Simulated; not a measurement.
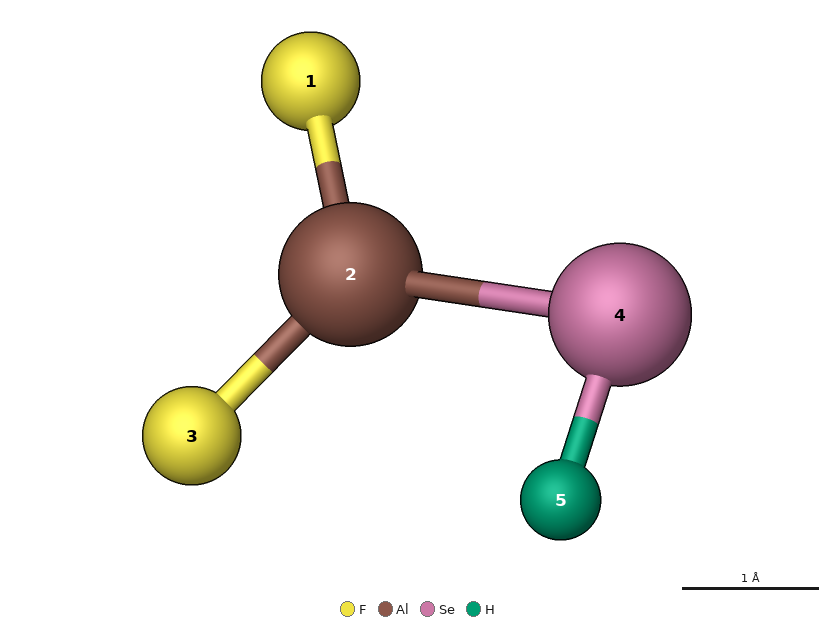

Computed geometry: PBE-D4/def2-SVP optimisation. No frequency run is at hand to confirm it as a minimum.

Estimate the angles F1–Al2–F3, F1–Al2–Se4, F3–Al2–Se4, Al2–Se4–H5.

| angle | degrees |
| --- | --- |
| F1–Al2–F3 | 118.7 |
| F1–Al2–Se4 | 120.0 |
| F3–Al2–Se4 | 121.3 |
| Al2–Se4–H5 | 89.6 |

Time and hardware: the run behind this (5 atoms in its input) took 14 s of wall time on 4 threads (processor not recorded). The program was a development build.
